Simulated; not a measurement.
**TiN$_{2}$H$_{5}$BrCl$_{2}$: molecular dynamics (part 1 of 3)**

TiN$_{2}$H$_{5}$BrCl$_{2}$, computed with RHF/def2-SVP.

It belongs to a series of runs on one base structure; here: dynamics from the highest image of the converged band.

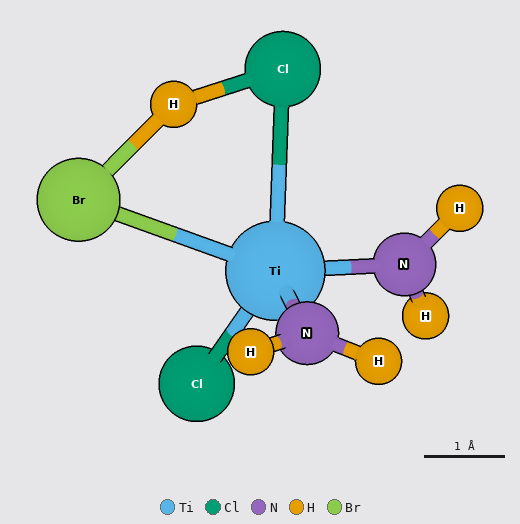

Figure 1. The input geometry (ball-and-stick view, seen at a tilt). Sticks mark near contacts. Bond lengths as drawn: Br–H 1.72 Å, Br–Ti 2.83 Å, Cl–H 1.53 Å, Cl–Ti 2.24 to 2.56 Å, H–N 1.00 to 1.01 Å and N–Ti 1.82 Å.

Input file
```yaml
crystal:
  periodic: [false, false, false]
  atoms:
    - { symbol: Ti, position_ang: [0.05764, -0.233363, -0.092784] }
    - { symbol: Cl, position_ang: [0.133015, 0.292325, 2.411251] }
    - { symbol: "N", position_ang: [1.718016, -0.039074, -0.802443] }
    - { symbol: H, position_ang: [2.363553, -0.809188, -0.853589] }
    - { symbol: H, position_ang: [2.057875, 0.77369, -1.282212] }
    - { symbol: "N", position_ang: [-0.674604, 1.415324, -0.362877] }
    - { symbol: H, position_ang: [-1.32767, 1.59238, -1.106378] }
    - { symbol: H, position_ang: [-0.550045, 2.220669, 0.225124] }
    - { symbol: Cl, position_ang: [-1.291298, -1.404278, -1.442533] }
    - { symbol: Br, position_ang: [0.877114, -2.562079, 1.297997] }
    - { symbol: H, position_ang: [0.594103, -1.160004, 2.253345] }
basis:
  gaussian: { orbitals: def2-SVP }
hamiltonian:
  xc: hf
md:
  timestep: 0.5
  n_steps: 200
  ensemble: nve
  temperature: 100.0
  initial_velocities: maxwell_boltzmann
  seed: 3920
```

Machine: 4 threads of Arm Neoverse V1, 24 GiB of memory available, shared host.

Launched with:
```bash
dft run input.yaml --threads 4 --pin off --max-ram 5120MiB --backend cpu --events-out ev --progress --plain --runs-dir out
```

What the program printed
```
Engine: dft, aarch64-unknown-linux-gnu
Functional definition: HF
  exchange = exact_x
  correlation = 0
1669 factors; integrals over basis functions are off by at most 2.7e-4 eV
mean field evaluation 1: about -121107.8486 eV, gradient 6.0e1 eV
mean field evaluation 2: about -121107.9958 eV, gradient 6.0e1 eV
mean field evaluation 4: about -121117.0188 eV, gradient 7.9e0 eV
mean field evaluation 8: about -121117.2220 eV, gradient 8.8e-1 eV
mean field -121117.22645656 eV, -4450.9759760740 hartree, gradient 6.8e-5 eV, S^2 0.000000; 0 other end points of the search recorded, 0 dependent functions left out
the calculation of the forces begins
reference -121117.22645656 eV, -4450.9759760740 hartree; 55, 55 occupied and 97, 97 virtual orbitals, 1669 factors
md step     0: t =     0.00 fs  T =   100.0 K  F+E_penalty+E_count = -121117.22645656 eV  E_kin = 0.116334 eV  conserved = -121117.11012257 eV  (46 SCF iters)
these checks for a lower state are left out or cut short: starts, cluster_reference, orbital_swaps, neighbouring_geometries, increment
1669 factors; integrals over basis functions are off by at most 2.7e-4 eV
mean field evaluation 16: about -121117.2239 eV, gradient 6.1e-1 eV
mean field -121117.22486710 eV, -4450.9759176622 hartree, gradient 2.5e-5 eV, S^2 0.000000; 0 other end points of the search recorded, 0 dependent functions left out
the calculation of the forces begins
reference -121117.22486710 eV, -4450.9759176622 hartree; 55, 55 occupied and 97, 97 virtual orbitals, 1669 factors
md step     1: t =     0.50 fs  T =    98.7 K  F+E_penalty+E_count = -121117.22486710 eV  E_kin = 0.114781 eV  conserved = -121117.11008657 eV  (35 SCF iters)
[... from here on the SCF iterations and repeated set-up lines of each step are left out, up to the last step ...]
md step     2: t =     1.00 fs  T =    95.0 K  F+E_penalty+E_count = -121117.22047754 eV  E_kin = 0.110489 eV  conserved = -121117.10998827 eV  (35 SCF iters)
md step     3: t =     1.50 fs  T =    90.2 K  F+E_penalty+E_count = -121117.21481832 eV  E_kin = 0.104944 eV  conserved = -121117.10987397 eV  (35 SCF iters)
md step     4: t =     2.00 fs  T =    85.8 K  F+E_penalty+E_count = -121117.20965798 eV  E_kin = 0.099857 eV  conserved = -121117.10980114 eV  (35 SCF iters)
md step     5: t =     2.50 fs  T =    82.8 K  F+E_penalty+E_count = -121117.20612816 eV  E_kin = 0.096324 eV  conserved = -121117.10980393 eV  (34 SCF iters)
md step     6: t =     3.00 fs  T =    81.1 K  F+E_penalty+E_count = -121117.20419711 eV  E_kin = 0.094323 eV  conserved = -121117.10987362 eV  (34 SCF iters)
md step     7: t =     3.50 fs  T =    79.8 K  F+E_penalty+E_count = -121117.20280176 eV  E_kin = 0.092837 eV  conserved = -121117.10996433 eV  (35 SCF iters)
md step     8: t =     4.00 fs  T =    77.8 K  F+E_penalty+E_count = -121117.20054702 eV  E_kin = 0.090525 eV  conserved = -121117.11002179 eV  (35 SCF iters)
md step     9: t =     4.50 fs  T =    74.4 K  F+E_penalty+E_count = -121117.19653995 eV  E_kin = 0.086526 eV  conserved = -121117.11001403 eV  (35 SCF iters)
md step    10: t =     5.00 fs  T =    69.6 K  F+E_penalty+E_count = -121117.19089409 eV  E_kin = 0.080950 eV  conserved = -121117.10994413 eV  (35 SCF iters)
md step    11: t =     5.50 fs  T =    64.3 K  F+E_penalty+E_count = -121117.18468774 eV  E_kin = 0.074843 eV  conserved = -121117.10984491 eV  (35 SCF iters)
md step    12: t =     6.00 fs  T =    59.9 K  F+E_penalty+E_count = -121117.17946087 eV  E_kin = 0.069700 eV  conserved = -121117.10976053 eV  (35 SCF iters)
md step    13: t =     6.50 fs  T =    57.4 K  F+E_penalty+E_count = -121117.17652885 eV  E_kin = 0.066802 eV  conserved = -121117.10972689 eV  (35 SCF iters)
md step    14: t =     7.00 fs  T =    57.3 K  F+E_penalty+E_count = -121117.17641674 eV  E_kin = 0.066658 eV  conserved = -121117.10975841 eV  (35 SCF iters)
md step    15: t =     7.50 fs  T =    59.1 K  F+E_penalty+E_count = -121117.17863051 eV  E_kin = 0.068787 eV  conserved = -121117.10984313 eV  (35 SCF iters)
md step    16: t =     8.00 fs  T =    61.8 K  F+E_penalty+E_count = -121117.18184720 eV  E_kin = 0.071901 eV  conserved = -121117.10994641 eV  (35 SCF iters)
md step    17: t =     8.50 fs  T =    64.0 K  F+E_penalty+E_count = -121117.18446050 eV  E_kin = 0.074437 eV  conserved = -121117.11002363 eV  (34 SCF iters)
md step    18: t =     9.00 fs  T =    64.7 K  F+E_penalty+E_count = -121117.18527708 eV  E_kin = 0.075238 eV  conserved = -121117.11003921 eV  (35 SCF iters)
md step    19: t =     9.50 fs  T =    63.7 K  F+E_penalty+E_count = -121117.18406361 eV  E_kin = 0.074078 eV  conserved = -121117.10998543 eV  (35 SCF iters)
md step    20: t =    10.00 fs  T =    61.7 K  F+E_penalty+E_count = -121117.18165553 eV  E_kin = 0.071765 eV  conserved = -121117.10989056 eV  (35 SCF iters)
md step    21: t =    10.50 fs  T =    59.9 K  F+E_penalty+E_count = -121117.17951436 eV  E_kin = 0.069707 eV  conserved = -121117.10980718 eV  (35 SCF iters)
md step    22: t =    11.00 fs  T =    59.4 K  F+E_penalty+E_count = -121117.17892129 eV  E_kin = 0.069139 eV  conserved = -121117.10978273 eV  (34 SCF iters)
md step    23: t =    11.50 fs  T =    60.5 K  F+E_penalty+E_count = -121117.18025157 eV  E_kin = 0.070420 eV  conserved = -121117.10983117 eV  (35 SCF iters)
md step    24: t =    12.00 fs  T =    62.6 K  F+E_penalty+E_count = -121117.18276286 eV  E_kin = 0.072839 eV  conserved = -121117.10992416 eV  (36 SCF iters)
md step    25: t =    12.50 fs  T =    64.5 K  F+E_penalty+E_count = -121117.18502470 eV  E_kin = 0.075016 eV  conserved = -121117.11000917 eV  (34 SCF iters)
md step    26: t =    13.00 fs  T =    65.1 K  F+E_penalty+E_count = -121117.18571729 eV  E_kin = 0.075676 eV  conserved = -121117.11004158 eV  (45 SCF iters)
md step    27: t =    13.50 fs  T =    63.9 K  F+E_penalty+E_count = -121117.18432858 eV  E_kin = 0.074323 eV  conserved = -121117.11000582 eV  (34 SCF iters)
md step    28: t =    14.00 fs  T =    61.4 K  F+E_penalty+E_count = -121117.18140169 eV  E_kin = 0.071481 eV  conserved = -121117.10992044 eV  (34 SCF iters)
md step    29: t =    14.50 fs  T =    58.8 K  F+E_penalty+E_count = -121117.17825985 eV  E_kin = 0.068435 eV  conserved = -121117.10982441 eV  (33 SCF iters)
md step    30: t =    15.00 fs  T =    57.3 K  F+E_penalty+E_count = -121117.17639871 eV  E_kin = 0.066640 eV  conserved = -121117.10975917 eV  (34 SCF iters)
md step    31: t =    15.50 fs  T =    57.7 K  F+E_penalty+E_count = -121117.17683608 eV  E_kin = 0.067084 eV  conserved = -121117.10975180 eV  (35 SCF iters)
md step    32: t =    16.00 fs  T =    60.1 K  F+E_penalty+E_count = -121117.17968546 eV  E_kin = 0.069881 eV  conserved = -121117.10980482 eV  (34 SCF iters)
md step    33: t =    16.50 fs  T =    63.8 K  F+E_penalty+E_count = -121117.18411332 eV  E_kin = 0.074217 eV  conserved = -121117.10989631 eV  (34 SCF iters)
md step    34: t =    17.00 fs  T =    67.7 K  F+E_penalty+E_count = -121117.18869422 eV  E_kin = 0.078708 eV  conserved = -121117.10998617 eV  (36 SCF iters)
md step    35: t =    17.50 fs  T =    70.5 K  F+E_penalty+E_count = -121117.19204005 eV  E_kin = 0.082008 eV  conserved = -121117.11003254 eV  (35 SCF iters)
md step    36: t =    18.00 fs  T =    71.7 K  F+E_penalty+E_count = -121117.19344524 eV  E_kin = 0.083433 eV  conserved = -121117.11001224 eV  (35 SCF iters)
md step    37: t =    18.50 fs  T =    71.6 K  F+E_penalty+E_count = -121117.19323746 eV  E_kin = 0.083302 eV  conserved = -121117.10993502 eV  (36 SCF iters)
md step    38: t =    19.00 fs  T =    71.2 K  F+E_penalty+E_count = -121117.19261579 eV  E_kin = 0.082774 eV  conserved = -121117.10984213 eV  (35 SCF iters)
md step    39: t =    19.50 fs  T =    71.5 K  F+E_penalty+E_count = -121117.19300754 eV  E_kin = 0.083221 eV  conserved = -121117.10978641 eV  (35 SCF iters)
md step    40: t =    20.00 fs  T =    73.5 K  F+E_penalty+E_count = -121117.19526840 eV  E_kin = 0.085468 eV  conserved = -121117.10979994 eV  (35 SCF iters)
md step    41: t =    20.50 fs  T =    76.8 K  F+E_penalty+E_count = -121117.19919465 eV  E_kin = 0.089320 eV  conserved = -121117.10987458 eV  (35 SCF iters)
md step    42: t =    21.00 fs  T =    80.5 K  F+E_penalty+E_count = -121117.20364053 eV  E_kin = 0.093671 eV  conserved = -121117.10996918 eV  (36 SCF iters)
md step    43: t =    21.50 fs  T =    83.5 K  F+E_penalty+E_count = -121117.20715244 eV  E_kin = 0.097118 eV  conserved = -121117.11003415 eV  (44 SCF iters)
md step    44: t =    22.00 fs  T =    84.8 K  F+E_penalty+E_count = -121117.20873330 eV  E_kin = 0.098694 eV  conserved = -121117.11003906 eV  (46 SCF iters)
md step    45: t =    22.50 fs  T =    84.5 K  F+E_penalty+E_count = -121117.20831493 eV  E_kin = 0.098328 eV  conserved = -121117.10998685 eV  (46 SCF iters)
md step    46: t =    23.00 fs  T =    83.2 K  F+E_penalty+E_count = -121117.20672820 eV  E_kin = 0.096821 eV  conserved = -121117.10990712 eV  (47 SCF iters)
md step    47: t =    23.50 fs  T =    82.0 K  F+E_penalty+E_count = -121117.20524505 eV  E_kin = 0.095403 eV  conserved = -121117.10984163 eV  (45 SCF iters)
md step    48: t =    24.00 fs  T =    81.8 K  F+E_penalty+E_count = -121117.20493371 eV  E_kin = 0.095109 eV  conserved = -121117.10982513 eV  (46 SCF iters)
md step    49: t =    24.50 fs  T =    82.7 K  F+E_penalty+E_count = -121117.20611690 eV  E_kin = 0.096245 eV  conserved = -121117.10987146 eV  (46 SCF iters)
md step    50: t =    25.00 fs  T =    84.4 K  F+E_penalty+E_count = -121117.20815483 eV  E_kin = 0.098187 eV  conserved = -121117.10996738 eV  (47 SCF iters)
md step    51: t =    25.50 fs  T =    85.6 K  F+E_penalty+E_count = -121117.20965455 eV  E_kin = 0.099579 eV  conserved = -121117.11007530 eV  (47 SCF iters)
md step    52: t =    26.00 fs  T =    85.0 K  F+E_penalty+E_count = -121117.20905761 eV  E_kin = 0.098912 eV  conserved = -121117.11014527 eV  (46 SCF iters)
md step    53: t =    26.50 fs  T =    81.9 K  F+E_penalty+E_count = -121117.20540466 eV  E_kin = 0.095267 eV  conserved = -121117.11013726 eV  (46 SCF iters)
md step    54: t =    27.00 fs  T =    76.4 K  F+E_penalty+E_count = -121117.19894570 eV  E_kin = 0.088905 eV  conserved = -121117.11004094 eV  (44 SCF iters)
md step    55: t =    27.50 fs  T =    70.0 K  F+E_penalty+E_count = -121117.19127141 eV  E_kin = 0.081383 eV  conserved = -121117.10988846 eV  (44 SCF iters)
md step    56: t =    28.00 fs  T =    64.5 K  F+E_penalty+E_count = -121117.18480130 eV  E_kin = 0.075057 eV  conserved = -121117.10974384 eV  (35 SCF iters)
md step    57: t =    28.50 fs  T =    62.0 K  F+E_penalty+E_count = -121117.18179714 eV  E_kin = 0.072125 eV  conserved = -121117.10967258 eV  (36 SCF iters)
md step    58: t =    29.00 fs  T =    63.3 K  F+E_penalty+E_count = -121117.18336513 eV  E_kin = 0.073657 eV  conserved = -121117.10970766 eV  (34 SCF iters)
md step    59: t =    29.50 fs  T =    68.0 K  F+E_penalty+E_count = -121117.18896027 eV  E_kin = 0.079128 eV  conserved = -121117.10983265 eV  (34 SCF iters)
md step    60: t =    30.00 fs  T =    74.5 K  F+E_penalty+E_count = -121117.19663936 eV  E_kin = 0.086646 eV  conserved = -121117.10999376 eV  (35 SCF iters)
md step    61: t =    30.50 fs  T =    80.6 K  F+E_penalty+E_count = -121117.20389187 eV  E_kin = 0.093764 eV  conserved = -121117.11012820 eV  (45 SCF iters)
md step    62: t =    31.00 fs  T =    84.6 K  F+E_penalty+E_count = -121117.20860831 eV  E_kin = 0.098415 eV  conserved = -121117.11019352 eV  (45 SCF iters)
md step    63: t =    31.50 fs  T =    85.6 K  F+E_penalty+E_count = -121117.20974380 eV  E_kin = 0.099563 eV  conserved = -121117.11018094 eV  (45 SCF iters)
md step    64: t =    32.00 fs  T =    83.7 K  F+E_penalty+E_count = -121117.20745931 eV  E_kin = 0.097347 eV  conserved = -121117.11011279 eV  (45 SCF iters)
md step    65: t =    32.50 fs  T =    79.7 K  F+E_penalty+E_count = -121117.20278447 eV  E_kin = 0.092758 eV  conserved = -121117.11002666 eV  (45 SCF iters)
md step    66: t =    33.00 fs  T =    74.9 K  F+E_penalty+E_count = -121117.19703492 eV  E_kin = 0.087077 eV  conserved = -121117.10995832 eV  (46 SCF iters)
md step    67: t =    33.50 fs  T =    69.9 K  F+E_penalty+E_count = -121117.19126313 eV  E_kin = 0.081337 eV  conserved = -121117.10992609 eV  (45 SCF iters)
md step    68: t =    34.00 fs  T =    65.4 K  F+E_penalty+E_count = -121117.18597258 eV  E_kin = 0.076047 eV  conserved = -121117.10992568 eV  (35 SCF iters)
md step    69: t =    34.50 fs  T =    61.2 K  F+E_penalty+E_count = -121117.18118742 eV  E_kin = 0.071254 eV  conserved = -121117.10993373 eV  (35 SCF iters)
md step    70: t =    35.00 fs  T =    57.5 K  F+E_penalty+E_count = -121117.17681460 eV  E_kin = 0.066894 eV  conserved = -121117.10992076 eV  (34 SCF iters)
md step    71: t =    35.50 fs  T =    54.3 K  F+E_penalty+E_count = -121117.17308876 eV  E_kin = 0.063218 eV  conserved = -121117.10987029 eV  (34 SCF iters)
md step    72: t =    36.00 fs  T =    52.5 K  F+E_penalty+E_count = -121117.17081604 eV  E_kin = 0.061024 eV  conserved = -121117.10979244 eV  (34 SCF iters)
md step    73: t =    36.50 fs  T =    52.9 K  F+E_penalty+E_count = -121117.17120744 eV  E_kin = 0.061483 eV  conserved = -121117.10972425 eV  (34 SCF iters)
md step    74: t =    37.00 fs  T =    56.4 K  F+E_penalty+E_count = -121117.17530756 eV  E_kin = 0.065596 eV  conserved = -121117.10971200 eV  (45 SCF iters)
md step    75: t =    37.50 fs  T =    63.2 K  F+E_penalty+E_count = -121117.18329143 eV  E_kin = 0.073507 eV  conserved = -121117.10978474 eV  (34 SCF iters)
md step    76: t =    38.00 fs  T =    72.3 K  F+E_penalty+E_count = -121117.19403318 eV  E_kin = 0.084099 eV  conserved = -121117.10993436 eV  (35 SCF iters)
md step    77: t =    38.50 fs  T =    81.8 K  F+E_penalty+E_count = -121117.20523885 eV  E_kin = 0.095122 eV  conserved = -121117.11011702 eV  (44 SCF iters)
md step    78: t =    39.00 fs  T =    89.3 K  F+E_penalty+E_count = -121117.21413436 eV  E_kin = 0.103864 eV  conserved = -121117.11026997 eV  (44 SCF iters)
md step    79: t =    39.50 fs  T =    92.9 K  F+E_penalty+E_count = -121117.21843602 eV  E_kin = 0.108099 eV  conserved = -121117.11033739 eV  (44 SCF iters)
md step    80: t =    40.00 fs  T =    91.9 K  F+E_penalty+E_count = -121117.21721459 eV  E_kin = 0.106924 eV  conserved = -121117.11029054 eV  (45 SCF iters)
md step    81: t =    40.50 fs  T =    87.0 K  F+E_penalty+E_count = -121117.21132875 eV  E_kin = 0.101190 eV  conserved = -121117.11013891 eV  (45 SCF iters)
md step    82: t =    41.00 fs  T =    80.2 K  F+E_penalty+E_count = -121117.20324844 eV  E_kin = 0.093317 eV  conserved = -121117.10993177 eV  (45 SCF iters)
md step    83: t =    41.50 fs  T =    74.4 K  F+E_penalty+E_count = -121117.19626727 eV  E_kin = 0.086523 eV  conserved = -121117.10974442 eV  (35 SCF iters)
md step    84: t =    42.00 fs  T =    71.9 K  F+E_penalty+E_count = -121117.19332722 eV  E_kin = 0.083676 eV  conserved = -121117.10965080 eV  (35 SCF iters)
md step    85: t =    42.50 fs  T =    74.1 K  F+E_penalty+E_count = -121117.19588649 eV  E_kin = 0.086197 eV  conserved = -121117.10968992 eV  (34 SCF iters)
md step    86: t =    43.00 fs  T =    80.4 K  F+E_penalty+E_count = -121117.20333738 eV  E_kin = 0.093494 eV  conserved = -121117.10984365 eV  (34 SCF iters)
md step    87: t =    43.50 fs  T =    88.8 K  F+E_penalty+E_count = -121117.21329266 eV  E_kin = 0.103249 eV  conserved = -121117.11004346 eV  (35 SCF iters)
md step    88: t =    44.00 fs  T =    96.6 K  F+E_penalty+E_count = -121117.22263495 eV  E_kin = 0.112430 eV  conserved = -121117.11020451 eV  (45 SCF iters)
```

Time and hardware: the run behind this (11 atoms in its input) took 9.3 min of wall time on 4 threads of Arm Neoverse V1. The machine was shared, so the time is rough. The program was a development build.
